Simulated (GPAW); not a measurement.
Run report: C$_{2}$H$_{2}$F$_{3}$, calculation of the molecule and its ions

C$_{2}$H$_{2}$F$_{3}$, multiplicity 2, SMILES [CH2]C(F)(F)F, computed with RPBE/real-space grid, UKS, scalar-relativistic datasets (GPAW 26.7.0).

The geometry comes from this level: PBE0-D4/def2-TZVP.

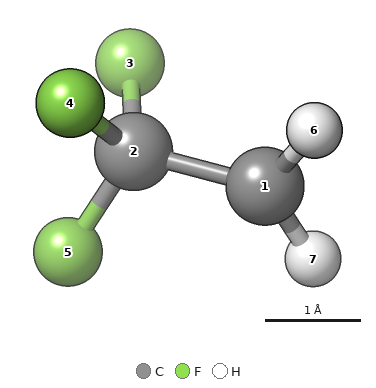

**Figure 1.** The input geometry (ball-and-stick view, seen at a tilt; atoms are numbered from 1 in the order of the input). Bond lengths as drawn: C–C 1.48 Å, C–F 1.34 to 1.35 Å and C–H 1.08 Å.

**The input (ipea.py)**
```python
from ase.io import read
from gpaw import GPAW

# Atomic positions
mol = read("mol.xyz")
mol.center(vacuum=4.5)

energies = {}
for name, charge, unpaired in [("neutral", 0, 1), ("oxidised", 1, 0)]:
    mol.set_initial_magnetic_moments([unpaired / len(mol)] * len(mol))
    calculator = GPAW(mode="fd",
                      h=0.18,
                      xc="RPBE",
                      charge=charge,
                      occupations={"name": "fermi-dirac", "width": 0.01, "fixmagmom": unpaired > 0},
                      maxiter=100,
                      symmetry="off",
                      txt="-")
    mol.calc = calculator
    energies[name] = mol.get_potential_energy()
    print(f'{name:10} {energies[name]:12.5f} eV')

ip = energies["oxidised"] - energies["neutral"]
print(f"Vertical IP             {ip:.3f} eV")
```

**File mol.xyz**
```
7

C     -0.264300     0.823800     0.273900
C      0.195600    -0.510000    -0.157200
F     -0.758400    -1.177200    -0.836600
F      0.534300    -1.279100     0.886000
F      1.259800    -0.430000    -0.967200
H     -0.791300     0.918400     1.211200
H     -0.175800     1.654100    -0.410200
```

Run on 1 thread of Intel Xeon @ 2.70GHz, 189 GiB of memory available, shared host.

Command:
```bash
OMP_NUM_THREADS=1 python ipea.py
```

**Log**
```
__  _  _
 | _ |_)|_||  |
 |__||  | ||/\| - 26.7.0

units:  Angstrom and eV
cores:  1
OpenMP: False

Versions:
  Python: 3.12.14
  ASE:    3.29.0
  Numpy:  2.5.5
  Scipy:  1.18.1
  Libxc:  7.0.0

Input parameters:
  mode=FD(),
  charge=0.0,
  h=0.18,
  maxiter=100,
  occupations=Occupations(name='fermi-dirac', width=0.01, fixmagmom=True),
  symmetry=Symmetry(point_group=False, time_reversal=False),
  xc=XC(name='RPBE')

Diagonalizing LCAO Hamiltonian
Converting LCAO to fd mode
        .--------------------------.
       /|                          |
      / |                          |
     /  |                          |
    /   |                          |
   /    |                          |
  /     |                          |
 *      |                          |
 |      |                          |
 |      |       H                  |
 |      |        CF                |
 |      |        C                 |
 |      |           F              |
 |      |      F                   |
 |      .--------------------------.
 |     /                          /
 |    /                          /
 |   /                          /
 |  /                          /
 | /                          /
 |/                          /
 *--------------------------*

Atoms  # Å, Bohr magnetons
|   | symbol |        x |        y |        z |    initial magnetic moments |
|---|--------|----------|----------|----------|-----------------------------|
| 0 |      C | 5.027000 | 6.602900 | 5.741100 | ( 0.0000,  0.0000,  0.1429) |
| 1 |      C | 5.486900 | 5.269100 | 5.310000 | ( 0.0000,  0.0000,  0.1429) |
| 2 |      F | 4.532900 | 4.601900 | 4.630600 | ( 0.0000,  0.0000,  0.1429) |
| 3 |      F | 5.825600 | 4.500000 | 6.353200 | ( 0.0000,  0.0000,  0.1429) |
| 4 |      F | 6.551100 | 5.349100 | 4.500000 | ( 0.0000,  0.0000,  0.1429) |
| 5 |      H | 4.500000 | 6.697500 | 6.678400 | ( 0.0000,  0.0000,  0.1429) |
| 6 |      H | 5.115500 | 7.433200 | 5.057000 | ( 0.0000,  0.0000,  0.1429) |

Unit cell  # Å
| periodic |         x |         y |         z |   lengths |    angles |
|----------|-----------|-----------|-----------|-----------|-----------|
|       no | 11.051100 |  0.000000 |  0.000000 | 11.051100 | 90.000000 |
|       no |  0.000000 | 11.933200 |  0.000000 | 11.933200 | 90.000000 |
|       no |  0.000000 |  0.000000 | 11.178400 | 11.178400 | 90.000000 |

Number of symmetries: 1
Symmetry operations  # r_c * U_cc + t_c -> r_c
|   | kind |            matrix            |
|---|------|------------------------------|
| 0 |  E   |  1, 0, 0,  0, 1, 0,  0, 0, 1 |

BZ-sampling:
  Number of BZ points: 1
  Number of IBZ points: 1

  Monkhorst-Pack size: [1, 1, 1]
  Monkhorst-Pack shift: [0, 0, 0]

K-points  # in reciprocal-cell coordinates
|   |                                coordinates |     weight |
|---|--------------------------------------------|------------|
| 0 | (  0.00000000,   0.00000000,   0.00000000) | 1.00000000 |

Uniform wave function grid shape: (np.int64(59), np.int64(67), np.int64(63))
Spin-components: 2 (collinear spins)
Bands:           22
Projectors:      31
Spin-degeneracy: 1
Datatype:        float64

  Storage: CPU
  Wave functions: 87_661_728 bytes (87_661_728 per core)

Parallelization:
  kpt:    1
  domain: 1
  band:   1

Density:
  Valence electrons: 31.0
  Components: 2
  Grid points: [60 68 64]
  Charge: 0.0  # |e|

Potential:
  Grid points: [60 68 64]

species:
  C:
    name:    Carbon
    Z:       6.0
    valence: 4
    core:    2
    charge:  0.0  # [|e|]
    file:    C.RPBE.gz
    compensation charges:
      type: gauss
      rc: 0.20  # [Å]
      lmax: 2
    cutoffs:
      filter: 1.14  # [Å]
      core: 1.14  # [Å]
    projectors
    | kind |    occ | energy [eV] | rcut [Å] |
    |------|--------|-------------|----------|
    |   2s |  2.000 |     -13.815 |    0.635 |
    |   2p |  2.000 |      -5.254 |    0.635 |
    |    s |        |      13.396 |    0.635 |
    |    p |        |      21.957 |    0.635 |
    |    d |        |       0.000 |    0.635 |

    Using partial waves for C as LCAO basis

  F:
    name:    Fluorine
    Z:       9.0
    valence: 7
    core:    2
    charge:  0.0  # [|e|]
    file:    F.RPBE.gz
    compensation charges:
      type: gauss
      rc: 0.20  # [Å]
      lmax: 2
    cutoffs:
      filter: 1.14  # [Å]
      core: 0.74  # [Å]
    projectors
    | kind |    occ | energy [eV] | rcut [Å] |
    |------|--------|-------------|----------|
    |   2s |  2.000 |     -29.979 |    0.635 |
    |   2p |  5.000 |     -11.057 |    0.635 |
    |    s |        |      -2.768 |    0.635 |
    |    p |        |      16.154 |    0.635 |
    |    d |        |       0.000 |    0.635 |

    Using partial waves for F as LCAO basis

  H:
    name:    Hydrogen
    Z:       1.0
    valence: 1
    core:    0
    charge:  0.0  # [|e|]
    file:    H.RPBE.gz
    compensation charges:
      type: gauss
      rc: 0.15  # [Å]
      lmax: 2
    cutoffs:
      filter: 0.85  # [Å]
      core: 0.53  # [Å]
    projectors
    | kind |    occ | energy [eV] | rcut [Å] |
    |------|--------|-------------|----------|
    |   1s |  1.000 |      -6.572 |    0.476 |
    |    s |        |      20.639 |    0.476 |
    |    p |        |       0.000 |    0.476 |

    Using partial waves for H as LCAO basis

Reference energy: -10233.229504  # eV

eigensolver:
  PPCG
  Converge bands: occupied
  niter=2

density mixing:
  MSR1-Mixer
  Pratt-step length: 0.05
  Maximum mixing coefficient: 0.75
  Old densities: 10
  SVD Regularization: 0.005
  Good broyden scale: 1.0
  Trust region scale: 1.0
  Backstep threshold: 4.0
  History deletion threshold: 6.0
  Fourier metric: weight=20.0, sigma=0.015

occupation numbers:
  Fixed magnetic moment: 1.000
  Fermi-Dirac:
    width: 0.0100  # eV

FastPoissonSolver using
    Stencil: 6*3+1=19 point O(h^6) finite-difference Laplacian
    FFT axes: []
    FST axes: [np.int64(0), np.int64(2), np.int64(1)]

xc functional:
  name: RPBE with 2 nearest neighbor stencil
interpolation: tri-quintic # 5. degree polynomial

Initialization done in: 4.445 s

convergence criteria:
- Maximum [total energy] change in last 3 cyles: 0.0005 eV / valence electron
- Maximum integral of absolute [dens]ity change: 0.0001 electrons / valence electron
- Maximum integral of absolute [eigenst]ate change: 4e-08 eV^2 / valence electron
maximum number of iterations: 100

SCF iterations
|iter     |     time |      energy | eigst |  dens |  magmom |
|---------|----------|-------------|-------|-------|---------|
|iter:   1| 00:00:09 |  -36.911502 | +1.09 |       |  +0.9982|
|iter:   2| 00:00:15 |  -36.628682 | -0.24 | -0.78 |  +0.9983|
|iter:   3| 00:00:20 |  -35.266090 | +0.26 | -0.82 |  +0.9994|
|iter:   4| 00:00:26 |  -35.326343 | -0.58 | -1.36 |  +0.9998|
|iter:   5| 00:00:32 |  -35.350770 | -1.50 | -1.74 |  +1.0000|
|iter:   6| 00:00:38 |  -35.354282 | -2.10 | -2.24 |  +1.0000|
|iter:   7| 00:00:46 |  -35.355519c| -2.78 | -2.55 |  +1.0000|
|iter:   8| 00:00:53 |  -35.355654c| -3.27 | -3.08 |  +1.0000|
|iter:   9| 00:01:00 |  -35.355694c| -3.90 | -3.42 |  +1.0000|
|iter:  10| 00:01:06 |  -35.355700c| -4.47 | -3.88 |  +1.0000|
|iter:  11| 00:01:13 |  -35.355702c| -5.10 | -4.22c|  +1.0000|
|iter:  12| 00:01:21 |  -35.355702c| -5.56 | -4.55c|  +1.0000|
|iter:  13| 00:01:28 |  -35.355702c| -6.36 | -4.97c|  +1.0000|
|iter:  14| 00:01:36 |  -35.355702c| -6.87 | -5.26c|  +1.0000|
|iter:  15| 00:01:43 |  -35.355702c| -7.55c| -5.61c|  +1.0000|

Converged in 15 steps
SCF loop duration: 98.048 s (6.537 s/step)
Energy contributions relative to reference atoms: (reference = -10233.229504)

Energy contributions:
  Kinetic:          44.645995
  Coulomb:         -45.617038
  Zero:              0.753868
  External:          0.000000
  Xc:              -35.138526
  Entropy:          -0.000000
  Spinorbit:         0.000000
  ----------------------------
  Free energy:     -35.355702
  Extrapolated:    -35.355702

dipole moment: (-0.146885, 0.384869, 0.119606)  # |e|*Ang

Total magnetic moment: (0.000000, 0.000000, 1.000000)

Local magnetic moments
|        x |        y |         z |
|----------|----------|-----------|
| 0.000000 | 0.000000 |  0.311240 |  # C    0
| 0.000000 | 0.000000 | -0.009481 |  # C    1
| 0.000000 | 0.000000 |  0.035912 |  # F    2
| 0.000000 | 0.000000 |  0.011712 |  # F    3
| 0.000000 | 0.000000 |  0.012172 |  # F    4
| 0.000000 | 0.000000 | -0.008366 |  # H    5
| 0.000000 | 0.000000 | -0.008370 |  # H    6

Fermi levels: -2.855, -8.164
Eigenvalues  # (at kpt = [0.000, 0.000, 0.000])
| band index |      eig [eV] | occ [0-1] |      eig [eV] | occ [0-1] |
|------------|---------------|-----------|---------------|-----------|
|          0 |       -33.218 |     1.000 |       -33.182 |     1.000 |
|        ... |               |           |               |           |
|          8 |       -11.600 |     1.000 |       -11.431 |     1.000 |
|          9 |       -11.181 |     1.000 |       -11.126 |     1.000 |
|         10 |       -11.059 |     1.000 |       -10.980 |     1.000 |
|         11 |       -10.229 |     1.000 |       -10.130 |     1.000 |
|         12 |        -9.924 |     1.000 |        -9.876 |     1.000 |
|         13 |        -9.564 |     1.000 |        -9.530 |     1.000 |
|         14 |        -9.554 |     1.000 |        -9.371 |     1.000 |
|         15 |        -6.412 |     1.000 |        -3.946 |     0.000 |
|         16 |        -0.453 |     0.000 |        -0.287 |     0.000 |
|         17 |         0.501 |     0.000 |         0.568 |     0.000 |
|         18 |         0.527 |     0.000 |         0.606 |     0.000 |
|         19 |         1.047 |     0.000 |         1.173 |     0.000 |
|         20 |         1.155 |     0.000 |         1.257 |     0.000 |
|         21 |         1.431 |     0.000 |         1.488 |     0.000 |

Gap: 3.492 eV
Transition (v -> c):
  (s=1, k=0, n=15, [0.00, 0.00, 0.00]) -> (s=0, k=0, n=16, [0.00, 0.00, 0.00])
No difference between direct/indirect transitions
vacuum-level: 0.000  # V
neutral       -35.35570 eV
  __  _  _
 | _ |_)|_||  |
 |__||  | ||/\| - 26.7.0

units:  Angstrom and eV
cores:  1
OpenMP: False

Versions:
  Python: 3.12.14
  ASE:    3.29.0
  Numpy:  2.5.5
  Scipy:  1.18.1
  Libxc:  7.0.0

Input parameters:
  mode=FD(),
  charge=1,
  h=0.18,
  maxiter=100,
  occupations=Occupations(name='fermi-dirac', width=0.01, fixmagmom=False),
  symmetry=Symmetry(point_group=False, time_reversal=False),
  xc=XC(name='RPBE')

timing:  # [seconds]
  Total: 102.522  # ━━━━━━━━━━━━━━━━━━━━━━━━━━━━━━━━━━━━━━━━━━━━━━━━━━━━━━━━━
  Init:    4.444  # ━━╸
  SCF:    98.048  # ━━━━━━━━━━━━━━━━━━━━━━━━━━━━━━━━━━━━━━━━━━━━━━━━━━━━━━╸

Max RSS: 1045.867  # MiB

Diagonalizing LCAO Hamiltonian
Converting LCAO to fd mode
        .--------------------------.
       /|                          |
      / |                          |
     /  |                          |
    /   |                          |
   /    |                          |
  /     |                          |
 *      |                          |
 |      |                          |
 |      |       H                  |
 |      |        CF                |
 |      |        C                 |
 |      |           F              |
 |      |      F                   |
 |      .--------------------------.
 |     /                          /
 |    /                          /
 |   /                          /
 |  /                          /
 | /                          /
 |/                          /
 *--------------------------*

Atoms  # Å, Bohr magnetons
|   | symbol |        x |        y |        z |    initial magnetic moments |
|---|--------|----------|----------|----------|-----------------------------|
| 0 |      C | 5.027000 | 6.602900 | 5.741100 | ( 0.0000,  0.0000,  0.0000) |
| 1 |      C | 5.486900 | 5.269100 | 5.310000 | ( 0.0000,  0.0000,  0.0000) |
| 2 |      F | 4.532900 | 4.601900 | 4.630600 | ( 0.0000,  0.0000,  0.0000) |
| 3 |      F | 5.825600 | 4.500000 | 6.353200 | ( 0.0000,  0.0000,  0.0000) |
| 4 |      F | 6.551100 | 5.349100 | 4.500000 | ( 0.0000,  0.0000,  0.0000) |
| 5 |      H | 4.500000 | 6.697500 | 6.678400 | ( 0.0000,  0.0000,  0.0000) |
| 6 |      H | 5.115500 | 7.433200 | 5.057000 | ( 0.0000,  0.0000,  0.0000) |

Unit cell  # Å
| periodic |         x |         y |         z |   lengths |    angles |
|----------|-----------|-----------|-----------|-----------|-----------|
|       no | 11.051100 |  0.000000 |  0.000000 | 11.051100 | 90.000000 |
|       no |  0.000000 | 11.933200 |  0.000000 | 11.933200 | 90.000000 |
|       no |  0.000000 |  0.000000 | 11.178400 | 11.178400 | 90.000000 |

Number of symmetries: 1
Symmetry operations  # r_c * U_cc + t_c -> r_c
|   | kind |            matrix            |
|---|------|------------------------------|
| 0 |  E   |  1, 0, 0,  0, 1, 0,  0, 0, 1 |

BZ-sampling:
  Number of BZ points: 1
  Number of IBZ points: 1

  Monkhorst-Pack size: [1, 1, 1]
  Monkhorst-Pack shift: [0, 0, 0]

K-points  # in reciprocal-cell coordinates
|   |                                coordinates |     weight |
|---|--------------------------------------------|------------|
| 0 | (  0.00000000,   0.00000000,   0.00000000) | 1.00000000 |

Uniform wave function grid shape: (np.int64(59), np.int64(67), np.int64(63))
Spin-components: 1 (collinear spins)
Bands:           22
Projectors:      31
Spin-degeneracy: 2
Datatype:        float64

  Storage: CPU
  Wave functions: 43_830_864 bytes (43_830_864 per core)

Parallelization:
  kpt:    1
  domain: 1
  band:   1

Density:
  Valence electrons: 31.0
  Components: 1
  Grid points: [60 68 64]
  Charge: 1.0  # |e|

Potential:
  Grid points: [60 68 64]

species:
  C:
    name:    Carbon
    Z:       6.0
    valence: 4
    core:    2
    charge:  0.0  # [|e|]
    file:    C.RPBE.gz
    compensation charges:
      type: gauss
      rc: 0.20  # [Å]
      lmax: 2
    cutoffs:
      filter: 1.14  # [Å]
      core: 1.14  # [Å]
    projectors
    | kind |    occ | energy [eV] | rcut [Å] |
    |------|--------|-------------|----------|
    |   2s |  2.000 |     -13.815 |    0.635 |
    |   2p |  2.000 |      -5.254 |    0.635 |
    |    s |        |      13.396 |    0.635 |
    |    p |        |      21.957 |    0.635 |
    |    d |        |       0.000 |    0.635 |

    Using partial waves for C as LCAO basis

  F:
    name:    Fluorine
    Z:       9.0
    valence: 7
    core:    2
    charge:  0.0  # [|e|]
    file:    F.RPBE.gz
    compensation charges:
      type: gauss
      rc: 0.20  # [Å]
      lmax: 2
    cutoffs:
      filter: 1.14  # [Å]
      core: 0.74  # [Å]
    projectors
    | kind |    occ | energy [eV] | rcut [Å] |
    |------|--------|-------------|----------|
    |   2s |  2.000 |     -29.979 |    0.635 |
    |   2p |  5.000 |     -11.057 |    0.635 |
    |    s |        |      -2.768 |    0.635 |
    |    p |        |      16.154 |    0.635 |
    |    d |        |       0.000 |    0.635 |

    Using partial waves for F as LCAO basis

  H:
    name:    Hydrogen
    Z:       1.0
    valence: 1
    core:    0
    charge:  0.0  # [|e|]
    file:    H.RPBE.gz
    compensation charges:
      type: gauss
      rc: 0.15  # [Å]
      lmax: 2
    cutoffs:
      filter: 0.85  # [Å]
      core: 0.53  # [Å]
    projectors
    | kind |    occ | energy [eV] | rcut [Å] |
    |------|--------|-------------|----------|
    |   1s |  1.000 |      -6.572 |    0.476 |
    |    s |        |      20.639 |    0.476 |
    |    p |        |       0.000 |    0.476 |

    Using partial waves for H as LCAO basis

Reference energy: -10233.229504  # eV

eigensolver:
  PPCG
  Converge bands: occupied
  niter=2

density mixing:
  MSR1-Mixer
  Pratt-step length: 0.05
  Maximum mixing coefficient: 0.75
  Old densities: 10
  SVD Regularization: 0.005
  Good broyden scale: 1.0
  Trust region scale: 1.0
  Backstep threshold: 4.0
  History deletion threshold: 6.0
  Fourier metric: weight=20.0, sigma=0.015

occupation numbers:
  Fermi-Dirac:
    width: 0.0100  # eV

FastPoissonSolver using
    Stencil: 6*3+1=19 point O(h^6) finite-difference Laplacian
    FFT axes: []
    FST axes: [np.int64(0), np.int64(2), np.int64(1)]

xc functional:
  name: RPBE with 2 nearest neighbor stencil
interpolation: tri-quintic # 5. degree polynomial

Initialization done in: 6.145 s

convergence criteria:
- Maximum [total energy] change in last 3 cyles: 0.0005 eV / valence electron
- Maximum integral of absolute [dens]ity change: 0.0001 electrons / valence electron
- Maximum integral of absolute [eigenst]ate change: 4e-08 eV^2 / valence electron
maximum number of iterations: 100

SCF iterations
|iter     |     time |      energy | eigst |  dens |
|---------|----------|-------------|-------|-------|
|iter:   1| 00:01:53 |  -28.526597 | +1.15 |       |
|iter:   2| 00:01:58 |  -27.969468 | -0.11 | -0.79 |
|iter:   3| 00:02:03 |  -24.999854 | +0.19 | -0.84 |
|iter:   4| 00:02:08 |  -24.907296 | -0.52 | -1.40 |
|iter:   5| 00:02:13 |  -24.907375 | -1.27 | -1.89 |
|iter:   6| 00:02:18 |  -24.899545c| -1.86 | -2.10 |
|iter:   7| 00:02:24 |  -24.900041c| -2.80 | -2.68 |
|iter:   8| 00:02:28 |  -24.900130c| -3.82 | -3.06 |
|iter:   9| 00:02:31 |  -24.900130c| -4.59 | -3.68 |
|iter:  10| 00:02:35 |  -24.900131c| -5.50 | -4.15c|
|iter:  11| 00:02:38 |  -24.900132c| -6.20 | -4.51c|
|iter:  12| 00:02:41 |  -24.900132c| -7.04 | -4.93c|
|iter:  13| 00:02:44 |  -24.900132c| -7.70c| -5.38c|

Converged in 13 steps
SCF loop duration: 55.187 s (4.245 s/step)
Energy contributions relative to reference atoms: (reference = -10233.229504)

Energy contributions:
  Kinetic:          32.039057
  Coulomb:         -32.986577
  Zero:              0.749098
  External:          0.000000
  Xc:              -24.701710
  Entropy:          -0.000000
  Spinorbit:         0.000000
  ----------------------------
  Free energy:     -24.900132
  Extrapolated:    -24.900132

dipole moment: (5.022701, 6.465325, 5.677098)  # |e|*Ang

Fermi level: -15.804
Eigenvalues  # (at kpt = [0.000, 0.000, 0.000])
| band index |      eig [eV] | occ [0-2] |
|------------|---------------|-----------|
|          0 |       -39.962 |     2.000 |
|        ... |               |           |
|          7 |       -21.292 |     2.000 |
|          8 |       -19.767 |     2.000 |
|          9 |       -17.718 |     2.000 |
|         10 |       -17.696 |     2.000 |
|         11 |       -16.948 |     2.000 |
|         12 |       -16.689 |     2.000 |
|         13 |       -16.498 |     2.000 |
|         14 |       -16.043 |     2.000 |
|         15 |       -14.217 |     0.000 |
|         16 |        -5.670 |     0.000 |
|         17 |        -5.435 |     0.000 |
|         18 |        -4.236 |     0.000 |
|         19 |        -3.935 |     0.000 |
|         20 |        -3.865 |     0.000 |
|         21 |        -3.640 |     0.000 |

Gap: 1.826 eV
Transition (v -> c):
  (s=0, k=0, n=14, [0.00, 0.00, 0.00]) -> (s=0, k=0, n=15, [0.00, 0.00, 0.00])
No difference between direct/indirect transitions
vacuum-level: 0.000  # V
oxidised      -24.90013 eV
Vertical IP             10.456 eV
```

**Results in brief**

- outcome: converged
- ionisation energy: 10.46 eV
- wall time: 2.7 min
- peak memory: 1 GiB
